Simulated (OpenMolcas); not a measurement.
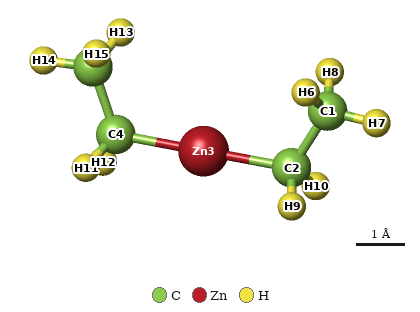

Fig. 1: The input geometry (ball-and-stick view, seen at a tilt; atoms are numbered from 1 in the order of the input). Sticks mark near contacts. Bond lengths as drawn: C–C 1.53 Å, C–H 1.09 to 1.10 Å and C–Zn 1.96 Å.

## Single-point calculation of C₄H₁₀Zn (part 1 of 2)

System: C₄H₁₀Zn.
Method: NEVPT2/6-31G* (OpenMolcas 26.06).

A bond length was changed on purpose from its optimised value.

Input:
```
* C4H10Zn NEVPT2

&GATEWAY
  BASLIB=$CurrDir
  COORD
  15
  angstrom
  C       -0.826954       2.174875       2.558617
  C       -0.023224       0.880805       2.430317
  Zn      -0.540914      -0.285205       0.945137
  C       -1.061844      -1.448115      -0.541323
  C       -2.219564      -0.936925      -1.398883
  H       -1.892764       1.981225       2.709127
  H       -0.491944       2.784405       3.405277
  H       -0.742174       2.799415       1.664827
  H       -0.100454       0.299845       3.356767
  H        1.042576       1.112565       2.319967
  H       -1.310014      -2.432395      -0.127313
  H        0.885570      -1.805020      -1.918630
  H       -1.991834       0.028135      -1.860303
  H       -2.464644      -1.628445      -2.212733
  H       -3.132954      -0.799725      -0.813233
  BASIS=6-31Gs
  GROUP=NoSym

&SEWARD

&RASSCF
  FILEORB=$CurrDir/step2.RasOrb
  SPIN=1
  NACTEL=2 0 0
  INACTIVE=31
  RAS2=2
  ORBLISTING=Nothing
  ORBAPPEAR=Compact

&CASPT2
  PC-NEVPT2
  FROZEN=9
```

Launched with:
```bash
export MOLCAS_MEM=1860
pymolcas step6.inp > step6.log
```

Output:
```
--- Start Module: gateway ---

                                              &GATEWAY

                       available to each process: 1.9 GB of memory, 1 thread

 Basis Set     1 Label: C.6-31GS
 Basis set is read from library:.
 basistype.tbl is not found

 Basis Set     2 Label: ZN.6-31GS
 Basis set is read from library:.
 basistype.tbl is not found

 Basis Set     3 Label: C.6-31GS
 Basis set is read from library:.
 basistype.tbl is not found

 Basis Set     4 Label: H.6-31GS
 Basis set is read from library:.
 basistype.tbl is not found

++    Symmetry information:
      ---------------------

                    Character Table for C1

                             E
                    a        1  x, y, xy, Rz, z, xz, Ry, yz, Rx, I
--

++    Basis set information:
      ----------------------

      Basis set label: C.6-31GS.........

      Electronic valence basis set:
      ------------------
      Associated Effective Charge   6.000000 au
      Associated Actual Charge      6.000000 au
      Nuclear Model: Point charge

      Shell  nPrim  nBasis  Cartesian Spherical Contaminant
         s      10       3        X
         p       4       2        X
         d       1       1                 X

      Basis set label: ZN.6-31GS.........

      Electronic valence basis set:
      ------------------
      Associated Effective Charge  30.000000 au
      Associated Actual Charge     30.000000 au
      Nuclear Model: Point charge

      Shell  nPrim  nBasis  Cartesian Spherical Contaminant
         s      22       5        X
         p      16       4        X
         d       4       2                 X
         f       1       1                 X

      Basis set label: C.6-31GS.........

      Electronic valence basis set:
      ------------------
      Associated Effective Charge   6.000000 au
      Associated Actual Charge      6.000000 au
      Nuclear Model: Point charge

      Shell  nPrim  nBasis  Cartesian Spherical Contaminant
         s      10       3        X
         p       4       2        X
         d       1       1                 X

      Basis set label: H.6-31GS.........

      Electronic valence basis set:
      ------------------
      Associated Effective Charge   1.000000 au
      Associated Actual Charge      1.000000 au
      Nuclear Model: Point charge

      Shell  nPrim  nBasis  Cartesian Spherical Contaminant
         s       4       2        X
--

++    Molecular structure info:
      -------------------------

                    ************************************************
                    **** Cartesian Coordinates / bohr, angstrom ****
                    ************************************************

     Center  Label                x              y              z                     x              y              z
        1      C1              -1.562717       4.109918       4.835085             -0.826954       2.174875       2.558617
        2      C2              -0.043887       1.664480       4.592634             -0.023224       0.880805       2.430317
        3      ZN3             -1.022179      -0.538959       1.786050             -0.540914      -0.285205       0.945137
        4      C4              -2.006594      -2.736541      -1.022952             -1.061844      -1.448115      -0.541323
        5      C5              -4.194368      -1.770532      -2.643506             -2.219564      -0.936925      -1.398883
        6      H6              -3.576806       3.743973       5.119508             -1.892764       1.981225       2.709127
        7      H7              -0.929639       5.261763       6.435041             -0.491944       2.784405       3.405277
        8      H8              -1.402506       5.290128       3.146067             -0.742174       2.799415       1.664827
        9      H9              -0.189831       0.566625       6.343370             -0.100454       0.299845       3.356767
       10      H10              1.970183       2.102443       4.384102              1.042576       1.112565       2.319967
       11      H11             -2.475568      -4.596560      -0.240587             -1.310014      -2.432395      -0.127313
       12      H12              1.673485      -3.410993      -3.625685              0.885570      -1.805020      -1.918630
       13      H13             -3.764021       0.053167      -3.515463             -1.991834       0.028135      -1.860303
       14      H14             -4.657502      -3.077315      -4.181459             -2.464644      -1.628445      -2.212733
       15      H15             -5.920425      -1.511261      -1.536788             -3.132954      -0.799725      -0.813233

                    ***************************************
                    *    InterNuclear Distances / bohr    *
                    ***************************************

               1 C1            2 C2            3 ZN3           4 C4            5 C5            6 H6
    1 C1       0.000000
    2 C2       2.888909        0.000000
    3 ZN3      5.585773        3.699880        0.000000
    4 C4       9.021509        7.399730        3.699856        0.000000
    5 C5       9.870897        9.021503        5.585742        2.888896        0.000000
    6 H6       2.066729        4.133207        5.998463        9.066004        9.542302        0.000000
    7 H7       2.070602        4.137568        7.434383       10.988829       11.938661        3.322921
    8 H8       2.066723        4.133246        5.997712        9.064935        9.548118        3.318531
    9 H9       4.088357        2.071633        4.762803        8.274916       10.112495        4.802601
   10 H10      4.088364        2.071660        4.762469        8.274464       10.118740        5.831340
   11 H11     10.119215        8.274885        4.762743        2.071643        4.088366        9.975361
   12 H12     11.773774        9.810737        6.693434        4.557641        6.171506       12.459434
   13 H13      9.541207        9.065151        5.997862        4.133235        2.066733        9.392541
   14 H14     11.938681       10.988848        7.434379        4.137585        2.070622       11.584726
   15 H15      9.549243        9.065806        5.998286        4.133208        2.066717        8.798654

               7 H7            8 H8            9 H9           10 H10          11 H11          12 H12
    7 H7       0.000000
    8 H8       3.322914        0.000000
    9 H9       4.753950        5.831364        0.000000
   10 H10      4.753590        4.803030        3.295926        0.000000
   11 H11     12.005850       10.505593        8.673613        9.275187        0.000000
   12 H12     13.535552       11.446740       10.893827        9.728448        5.484441        0.000000
   13 H13     11.583424        8.796505       10.499289        9.974155        5.831372        6.448180
   14 H14     14.005258       11.588863       12.000434       12.005205        4.753885        6.364088
   15 H15     11.590162        9.412737        9.962641       10.506069        4.802734        8.101848

              13 H13          14 H14          15 H15
   13 H13      0.000000
   14 H14      3.322917        0.000000
   15 H15      3.318535        3.322918        0.000000

                    *******************************************
                    *    InterNuclear Distances / angstrom    *
                    *******************************************

               1 C1            2 C2            3 ZN3           4 C4            5 C5            6 H6
    1 C1       0.000000
    2 C2       1.528745        0.000000
    3 ZN3      2.955864        1.957892        0.000000
    4 C4       4.773977        3.915769        1.957879        0.000000
    5 C5       5.223454        4.773974        2.955848        1.528738        0.000000
    6 H6       1.093666        2.187199        3.174250        4.797523        5.049569        0.000000
    7 H7       1.095715        2.189506        3.934106        5.815038        6.317667        1.758414
    8 H8       1.093663        2.187219        3.173853        4.796957        5.052647        1.756091
    9 H9       2.163466        1.096261        2.520367        4.378897        5.351302        2.541427
   10 H10      2.163469        1.096275        2.520190        4.378658        5.354607        3.085812
   11 H11      5.354858        4.378880        2.520335        1.096266        2.163470        5.278734
   12 H12      6.230413        5.191618        3.542013        2.411800        3.265820        6.593249
   13 H13      5.048989        4.797071        3.173932        2.187214        1.093668        4.970318
   14 H14      6.317678        5.815048        3.934104        2.189516        1.095726        6.130373
   15 H15      5.053242        4.797418        3.174156        2.187199        1.093659        4.656047

               7 H7            8 H8            9 H9           10 H10          11 H11          12 H12
    7 H7       0.000000
    8 H8       1.758410        0.000000
    9 H9       2.515682        3.085825        0.000000
   10 H10      2.515492        2.541654        1.744129        0.000000
   11 H11      6.353222        5.559320        4.589878        4.908218        0.000000
   12 H12      7.162706        6.057354        5.764765        5.148073        2.902241        0.000000
   13 H13      6.129684        4.654910        5.555985        5.278095        3.085829        3.412230
   14 H14      7.411264        6.132562        6.350356        6.352881        2.515648        3.367731
   15 H15      6.133249        4.981006        5.272003        5.559572        2.541497        4.287313

              13 H13          14 H14          15 H15
   13 H13      0.000000
   14 H14      1.758412        0.000000
   15 H15      1.756093        1.758413        0.000000

                    **************************************
                    *    Valence Bond Angles / degree    *
                    **************************************
                          Atom centers                 Phi
                      2 C2       1 C1       6 H6       111.96
                      2 C2       1 C1       7 H7       112.02
                      2 C2       1 C1       8 H8       111.97
                      6 H6       1 C1       7 H7       106.87
                      6 H6       1 C1       8 H8       106.81
                      7 H7       1 C1       8 H8       106.86
                      1 C1       2 C2       9 H9       109.92
                      1 C1       2 C2      10 H10      109.91
                      9 H9       2 C2      10 H10      105.40
                      5 C5       4 C4      11 H11      109.92
                      4 C4       5 C5      13 H13      111.97
                      4 C4       5 C5      14 H14      112.02
                      4 C4       5 C5      15 H15      111.96
                     13 H13      5 C5      14 H14      106.86
                     13 H13      5 C5      15 H15      106.81
                     14 H14      5 C5      15 H15      106.86

           ***************************************************************
           *              Valence Dihedral Angles / degree               *
           ***************************************************************
                    Atom centers                       Phi1     Phi2     Theta
           6 H6       1 C1       2 C2       9 H9        111.96   109.92   -62.24
           6 H6       1 C1       2 C2      10 H10       111.96   109.91  -177.81
           7 H7       1 C1       2 C2       9 H9        112.02   109.92    57.80
           7 H7       1 C1       2 C2      10 H10       112.02   109.91   -57.77
           8 H8       1 C1       2 C2       9 H9        111.97   109.92   177.84
           8 H8       1 C1       2 C2      10 H10       111.97   109.91    62.27
          11 H11      4 C4       5 C5      13 H13       109.92   111.97  -177.83
          11 H11      4 C4       5 C5      14 H14       109.92   112.02   -57.79
          11 H11      4 C4       5 C5      15 H15       109.92   111.96    62.24
--

            Nuclear Potential Energy            315.30223470 au

--- Stop Module: gateway /rc=_RC_ALL_IS_WELL_ ---

--- Start Module: seward ---

                                              &SEWARD

                       available to each process: 1.9 GB of memory, 1 thread

               SEWARD will generate:
                  Multipole Moment integrals up to order  2
                  Kinetic Energy integrals
                  Nuclear Attraction integrals (point charge)
                  One-Electron Hamiltonian integrals
                  Velocity integrals
                  Orbital angular momentum around ( -1.4627  -0.1212   1.6043 )
                  Velocity quadrupole around ( -1.4627  -0.1212   1.6043 )
                  Two-Electron Repulsion integrals

                   Integrals are discarded if absolute value <: 1.00E-14
                   Integral cutoff threshold is set to       <: 1.00E-16

            Nuclear Potential Energy            315.30223470 au

      Basis set specifications :
      Symmetry species         a
      Basis functions          110

--- Stop Module: seward /rc=_RC_ALL_IS_WELL_ ---
--- Module seward spent 5 seconds ---

--- Start Module: rasscf ---

                                              &RASSCF

                       available to each process: 1.9 GB of memory, 1 thread

      Header of the ONEINT file:
      --------------------------

      OrdInt status: non-squared
```

The OpenMolcas run behind this (15 atoms in its input) took 14 s on one thread of Arm Neoverse V1. The host was shared with other jobs.
